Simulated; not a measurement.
C2H6FNOSi: several calculations on one system

## 1. Relaxation

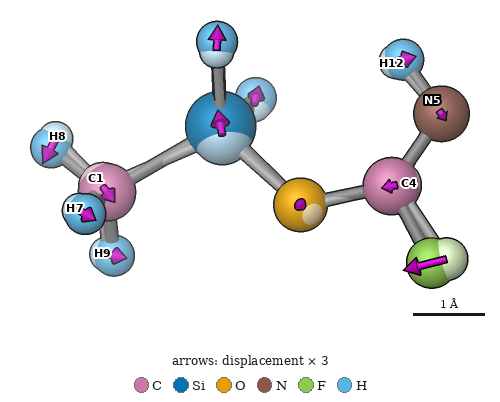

This is a relaxation of C$_{2}$H$_{6}$FNOSi. The starting structure is drawn faded, the final one solid; purple arrows show the displacements, 3 times their true length. The two geometries are superimposed by the best rigid fit.

The picture is a ball-and-stick view, seen at a tilt.

The run was meant to prepare an end point of a later path (torsion) calculation, from a guessed geometry; whether the relaxed structure still is that end point isn't judged here.

The calculation used RKS B3LYP-D4/cc-pVDZ. Settings: no spin polarisation; force threshold 0.015 eV/Å; at most 40 steps.

Q: What did the optimiser do to the structure, and how much energy did it gain?

A: After 5 accepted moves (7 points after the start) the energy has fallen by 0.456 eV. The largest force component goes from 3.3 to 0.011 eV/Å. The line search rejected the trial steps at points 3, 5 of the run, counted from 0. The F atom moves most after the best rigid fit: 0.22 Å. By element the largest moves are F 0.22 Å, Si 0.14 Å, H 0.14 Å, C 0.11 Å, N 0.07 Å, O 0.07 Å. Some distances before and after: C–H 1.035 → 1.102 Å, O–Si 1.665 → 1.728 Å, C–F 1.389 → 1.335 Å, C–H 1.151 → 1.101 Å. Among the angles between lasting bonds that change: C–Si–O 115.1° → 104.9°, C–Si–H 107.8° → 113.2°, C–Si–H 109.2° → 113.2°. The run took 23 s on 2 threads of Intel(R) Xeon(R) Platinum 8488C (Sapphire Rapids) (shared host), peak memory 0.3 GiB.

## 2. Relaxation

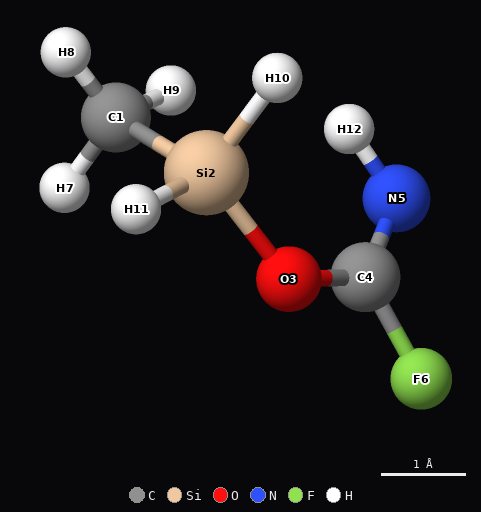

Starting structure of C2H6FNOSi. Style: ball-and-stick. Shown from a free direction.

The run was meant to prepare an end point of a later path (torsion) calculation, from a guessed geometry; whether the relaxed structure still is that end point isn't judged here.

The calculation used an electronic-structure code, RKS B3LYP-D4/cc-pVDZ.

Input file:
```yaml
crystal:
  periodic: [false, false, false]
  atoms:
    - { symbol: C, position_ang: [-0.5959, -1.8006, 1.0901] }
    - { symbol: Si, position_ang: [0.2509, -0.519, 0.0482] }
    - { symbol: O, position_ang: [-0.5614, 0.9283, -0.0894] }
    - { symbol: C, position_ang: [-0.96669, 1.71491, 0.97466] }
    - { symbol: "N", position_ang: [-0.71716, 1.60928, 2.17726] }
    - { symbol: F, position_ang: [-1.62694, 2.85728, 0.5404] }
    - { symbol: H, position_ang: [-1.6053, -1.9725, 0.6651] }
    - { symbol: H, position_ang: [-0.0524, -2.6809, 1.1284] }
    - { symbol: H, position_ang: [-0.7839, -1.3751, 2.1425] }
    - { symbol: H, position_ang: [1.6043, -0.2705, 0.6399] }
    - { symbol: H, position_ang: [0.4588, -1.0536, -1.2944] }
    - { symbol: H, position_ang: [-0.24453, 0.73315, 2.37818] }
basis:
  gaussian: { orbitals: cc-pVDZ }
hamiltonian:
  xc: b3lyp
  dispersion: d4
relax:
  f_tol: 0.015
  max_steps: 40
```

Command:
```bash
dft run input.yaml --threads 2 --pin off --max-ram 3072MiB --backend cpu --events-out ev --progress --plain --runs-dir out
```

Question: Where does the relaxation end?

Answer: Over 9 accepted moves (10 points after the start) the energy falls by 10.4 kcal/mol. The largest force component goes from 3 to 0.012 eV/Å. The line search rejected the trial step at point 4 of the run, counted from 0. The atom that moves furthest after the best rigid fit is H12 (0.56 Å). Largest moves by element: H 0.56 Å, F 0.41 Å, N 0.22 Å, C 0.13 Å, Si 0.08 Å, O 0.06 Å. Near-neighbour distances that change, for instance: C1–H8 1.035 → 1.103 Å, Si2–O3 1.665 → 1.729 Å, C4–F6 1.389 → 1.334 Å, C1–H9 1.151 → 1.102 Å. Among the angles between lasting bonds that change: C1–Si2–O3 115.1° → 109.3°, O3–Si2–H11 108.2° → 102.9°, C1–Si2–H11 109.2° → 113.5°.

Step by step:

| step | E − E(0), kcal/mol | largest force component, eV/Å | note |
| --- | --- | --- | --- |
| 0 | 0.00 | 3.0358 |  |
| 1 | -7.60 | 1.7036 |  |
| 2 | -9.45 | 0.8282 |  |
| 3 | -9.64 | 0.6383 |  |
| 4 | -6.62 | 1.0878 | rejected |
| 5 | -10.36 | 0.1678 |  |
| 6 | -10.41 | 0.0376 |  |
| 7 | -10.42 | 0.0211 |  |
| 8 | -10.42 | 0.0338 |  |
| 9 | -10.42 | 0.0461 |  |
| 10 | -10.42 | 0.0116 |  |

Final geometry:

```xyz
12

C    -0.7184   -1.8148    1.0457
Si    0.2987   -0.5579    0.0992
O    -0.6035    0.9101   -0.0503
C    -0.9430    1.6903    0.9839
N    -0.5445    1.7452    2.1796
F    -1.8852    2.5428    0.5761
H    -1.6547   -2.0387    0.5105
H    -0.1523   -2.7533    1.1670
H    -0.9726   -1.4324    2.0471
H     1.5835   -0.2501    0.8000
H     0.5474   -0.9413   -1.3157
H     0.2043    1.0707    2.3578
```

The end point in the same view:

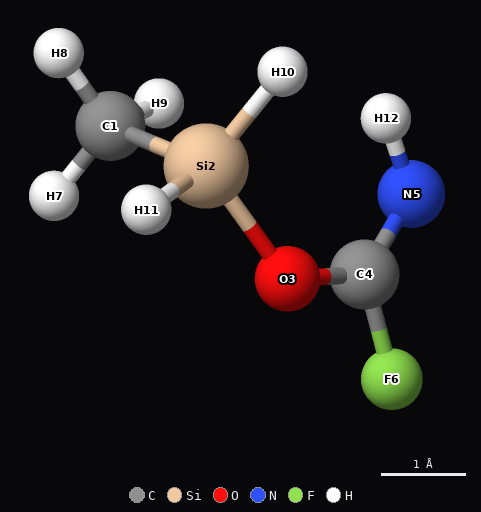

## 3. Path

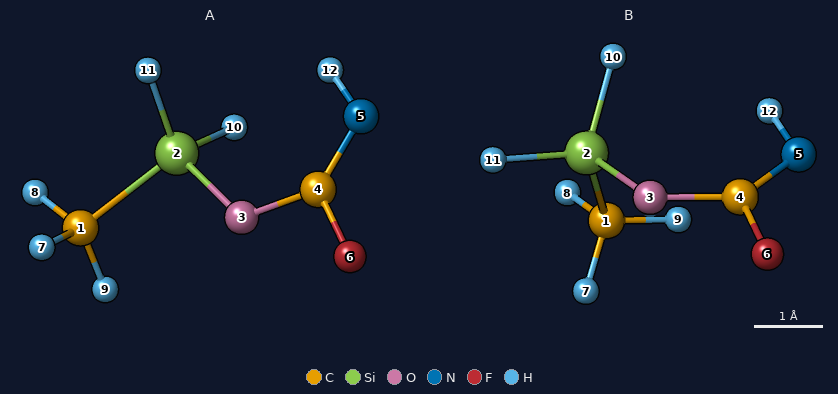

The two relaxed end points of a path for C₂H₆FNOSi. Style: ball-and-stick. Shown at a tilt.

Theory: RKS B3LYP-D4/cc-pVDZ.

Input
```yaml
crystal:
  periodic: [false, false, false]
  atoms:
    - { symbol: C, position_ang: [-0.660915, -1.715074, 1.093599] }
    - { symbol: Si, position_ang: [0.374933, -0.586925, 0.025247] }
    - { symbol: O, position_ang: [-0.517618, 0.890104, -0.058433] }
    - { symbol: C, position_ang: [-0.126919, 1.981537, -0.730081] }
    - { symbol: "N", position_ang: [0.887797, 2.237207, -1.43308] }
    - { symbol: F, position_ang: [-1.054244, 2.927051, -0.563899] }
    - { symbol: H, position_ang: [-1.649863, -1.878719, 0.637517] }
    - { symbol: H, position_ang: [-0.164074, -2.692295, 1.209392] }
    - { symbol: H, position_ang: [-0.803795, -1.27601, 2.093415] }
    - { symbol: H, position_ang: [1.713484, -0.282787, 0.616412] }
    - { symbol: H, position_ang: [0.55354, -1.097631, -1.368011] }
    - { symbol: H, position_ang: [1.524674, 1.438443, -1.488078] }
basis:
  gaussian: { orbitals: cc-pVDZ }
hamiltonian:
  xc: b3lyp
  dispersion: d4
neb:
  order_check: false
  images: 5
  f_tol: 0.05
  max_iterations: 60
  initial_path: idpp
  final_atoms:
    - { symbol: C, position_ang: [-0.4475708, -1.27640581, 1.03770243] }
    - { symbol: Si, position_ang: [0.34020432, -0.8733875, -0.61366676] }
    - { symbol: O, position_ang: [-0.35277806, 0.58383761, -1.23597057] }
    - { symbol: C, position_ang: [-0.20763282, 1.78664474, -0.66518893] }
    - { symbol: "N", position_ang: [0.58163468, 2.22437752, 0.21622233] }
    - { symbol: F, position_ang: [-1.10926109, 2.61536562, -1.19540217] }
    - { symbol: H, position_ang: [-1.53196635, -1.43219311, 0.92274641] }
    - { symbol: H, position_ang: [-0.00561747, -2.19435268, 1.45977102] }
    - { symbol: H, position_ang: [-0.287864, -0.45473744, 1.75388859] }
    - { symbol: H, position_ang: [1.81669938, -0.67330993, -0.48438631] }
    - { symbol: H, position_ang: [0.03283455, -1.86803988, -1.67536121] }
    - { symbol: H, position_ang: [1.24831765, 1.50710187, 0.51364518] }
```

Run as
```bash
dft run input.yaml --threads 2 --pin off --max-ram 3072MiB --backend cpu --events-out ev --progress --plain --runs-dir out
```

**What barrier does the band find between them, and by what path?**

The two ends have nearly the same energy, and the highest point, image 3, lies 3.64 kJ/mol above the start. The motion is a rotation about the Si2–O3 bond by about 115°. No bond forms or breaks between the ends. Among the angles between lasting bonds that change up to the highest image: Si2–O3–C4 124.8° → 129.1°, C1–Si2–O3 104.9° → 107.1°. The band converged in 6 iterations. The largest component of the band force went from 1.1 to 0.046 eV/Å. The climbing image converged on the top of the path. Its vibrational analysis gives one imaginary mode (52i cm⁻¹), as a transition state must have.

Energies of the converged images:

| image | path (Å) | E (kJ/mol) |
| --- | --- | --- |
| 0 | 0.00 | 0.00 |
| 1 | 0.68 | 0.64 |
| 2 | 1.35 | 2.41 |
| 3 | 2.03 | 3.64 |
| 4 | 2.68 | 2.86 |
| 5 | 3.33 | 1.03 |
| 6 | 3.99 | -0.13 |

The geometry at the top of the path:

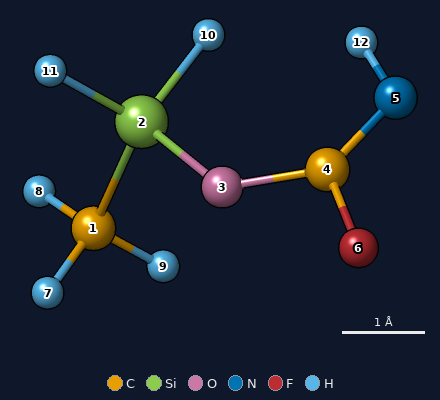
